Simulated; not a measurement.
A series of calculations on Si2NH5

Part 1: Relaxation

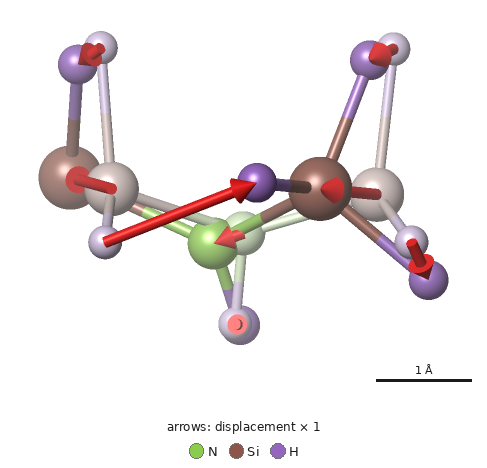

A relaxation of Si2NH5. The starting structure is drawn faded, the final one solid; red arrows show the displacements, at their true length. The two geometries are superimposed by the best rigid fit.

A ball-and-stick model, seen face on.

The run was meant to prepare an end point of a later path (torsion) calculation, from a guessed geometry; whether the relaxed structure still is that end point isn't judged here.

Method: RKS B3LYP/def2-SVP.

Input
```yaml
crystal:
  periodic: [false, false, false]
  atoms:
    - { symbol: "N", position_ang: [-0.4619, -0.29, -0.6809] }
    - { symbol: Si, position_ang: [-0.3271, 1.3198, -0.4113] }
    - { symbol: Si, position_ang: [0.2948, -1.3887, 0.0411] }
    - { symbol: H, position_ang: [-1.4145, -0.485, -0.789] }
    - { symbol: H, position_ang: [1.0824, 1.7677, -0.5761] }
    - { symbol: H, position_ang: [-0.8432, 1.6606, 0.9385] }
    - { symbol: H, position_ang: [1.8203, -1.1947, -0.0447] }
    - { symbol: H, position_ang: [-0.0585, -1.4468, 1.4665] }
basis:
  gaussian: { orbitals: def2-SVP }
hamiltonian:
  xc: b3lyp
relax:
  f_tol: 0.015
  max_steps: 40
```

Launched with:
```bash
dft run input.yaml --threads 1 --pin off --max-ram 2048MiB --backend cpu --events-out ev --progress --plain --runs-dir out
```

Question: What happened in the run?

Answer: The largest move after the best rigid fit is that of H6, 1.79 Å. Largest moves by element: H 1.79 Å, Si 1.29 Å, N 0.33 Å. Near-neighbour distances that change, for instance: Si2–H6 1.485 → 3.672 Å, Si3–H6 3.376 → 1.490 Å, Si2–Si3 2.816 → 3.172 Å, N1–Si3 1.517 → 1.771 Å. New bonds form: Si3–H6 (3.38 → 1.49 Å). Bonds break: Si2–H6 (1.48 → 3.67 Å). Among the angles between lasting bonds that change: N1–Si2–H5 110.8° → 94.1°, Si2–N1–H4 107.1° → 115.6°, N1–Si3–H8 111.7° → 107.9°. Over 31 accepted moves (32 points after the start) the energy falls by 362.0 kJ/mol. Largest force component: 6.6 eV/Å at the start, 0.0048 eV/Å at the end. The line search rejected the trial step at point 19 of the run, counted from 0. The forces were under the threshold at step 22 (counted from 0), but the run went on from there.

Part 2: Relaxation

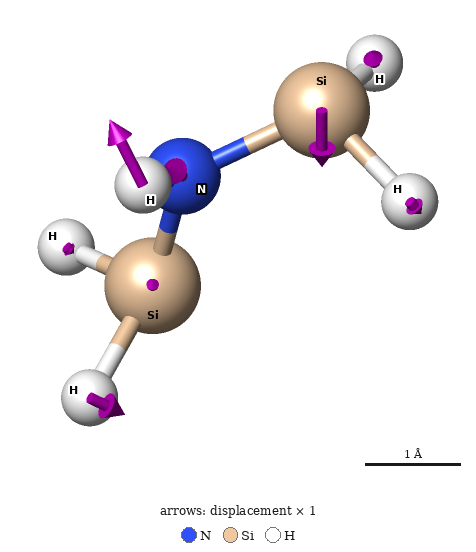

This is a relaxation of Si2NH5. The starting structure is drawn; purple arrows show the displacements, at their true length. The two geometries are superimposed by the best rigid fit.

Style: ball-and-stick. Shown from a free direction.

The run was meant to prepare an end point of a later path (torsion) calculation, from a guessed geometry; whether the relaxed structure still is that end point isn't judged here.

Theory: RKS B3LYP/def2-SVP. (no spin polarisation; force threshold 0.015 eV/Å; at most 40 steps)

### What happened in the run?

Over 11 geometry steps the energy falls by 88.3 kcal/mol. Largest force component: 6.4 eV/Å at the start, 0.0091 eV/Å at the end. An H atom moves most after the best rigid fit: 0.80 Å. Largest moves by element: H 0.80 Å, Si 0.73 Å, N 0.43 Å. Near-neighbour distances that change, for instance: Si–Si 2.816 → 2.258 Å, N–Si 1.517 → 1.750 Å, N–Si 1.638 → 1.750 Å, H–Si 1.540 → 1.493 Å. Among the angles between lasting bonds that change: Si–N–Si 126.3° → 80.4°, Si–N–H 107.1° → 139.8°, Si–N–H 113.2° → 139.8°.

Part 3: Path

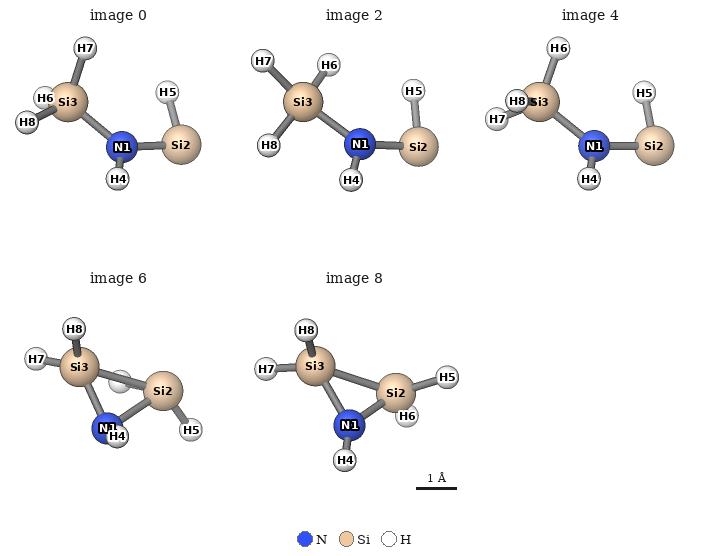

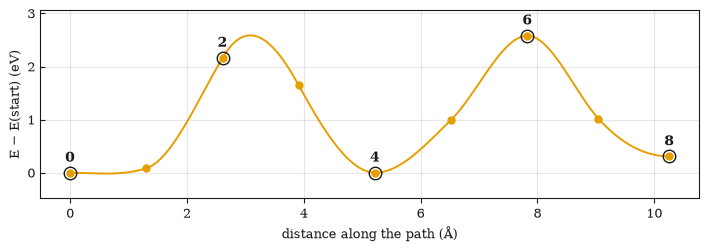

A nudged-elastic-band calculation for Si2NH5. Images are numbered from 0 (start) to 8 (end). The picture is a ball-and-stick view, seen at a tilt.

These are results of RKS B3LYP/def2-SVP, not measurements.

Input
```yaml
crystal:
  periodic: [false, false, false]
  atoms:
    - { symbol: "N", position_ang: [-0.724311, 0.023836, -0.611753] }
    - { symbol: Si, position_ang: [-0.543055, 1.446789, -1.597649] }
    - { symbol: Si, position_ang: [0.317844, -0.57773, 0.687224] }
    - { symbol: H, position_ang: [-1.546451, -0.546893, -0.808267] }
    - { symbol: H, position_ang: [0.768308, 1.888336, -0.913893] }
    - { symbol: H, position_ang: [0.420027, 0.416241, 1.792403] }
    - { symbol: H, position_ang: [1.687495, -0.871722, 0.179913] }
    - { symbol: H, position_ang: [-0.287557, -1.835957, 1.216122] }
basis:
  gaussian: { orbitals: def2-SVP }
hamiltonian:
  xc: b3lyp
neb:
  order_check: false
  images: 7
  f_tol: 0.05
  max_iterations: 60
  initial_path: idpp
  final_atoms:
    - { symbol: "N", position_ang: [-0.93233022, -0.15796944, -0.17868022] }
    - { symbol: Si, position_ang: [0.23014343, 1.14943668, -0.15677531] }
    - { symbol: Si, position_ang: [0.50388522, -1.05046371, 0.27076087] }
    - { symbol: H, position_ang: [-1.91846825, -0.31504417, -0.35713027] }
    - { symbol: H, position_ang: [0.5537212, 1.80697085, -1.45773241] }
    - { symbol: H, position_ang: [0.07221324, 2.19865463, 0.89381506] }
    - { symbol: H, position_ang: [0.54891673, -1.64492926, 1.63970995] }
    - { symbol: H, position_ang: [1.03421865, -2.04375558, -0.70986767] }
```

Run as
```bash
dft run input.yaml --threads 1 --pin off --max-ram 2048MiB --backend cpu --events-out ev --progress --plain --runs-dir out
```

What happens along the path, and what is the barrier?

Answer. The path has more than one stage, and so few images may leave a stage unresolved. Breaking: Si3–H6 (1.49 → 2.13 at the top → 3.34 Å). Forming: Si2–H6 (3.67 → 1.58 at the top → 1.49 Å). Forward barrier 2.58 eV, backward barrier 2.27 eV, with image 6 at the top; the reaction energy is +0.31 eV. The profile has 2 maxima (images 2, 6) with a dip at image 4 (0.00 eV), so the process runs in steps. The band converged in 29 iterations. The largest component of the band force went from 3.5 to 0.025 eV/Å. The climbing image converged on the top of the path. Its vibrational analysis gives one imaginary mode (707i cm⁻¹), as a transition state must have.

Wall times: B3LYP/def2-SVP relaxation (2 runs, 8 atoms), 24 to 63 s each; B3LYP/def2-SVP vibrational analysis, 61 s; B3LYP/def2-SVP path search (8 atoms), 6.4 min. They ran on one thread (processor not recorded). This isn't a like-for-like benchmark. The program was a development build.
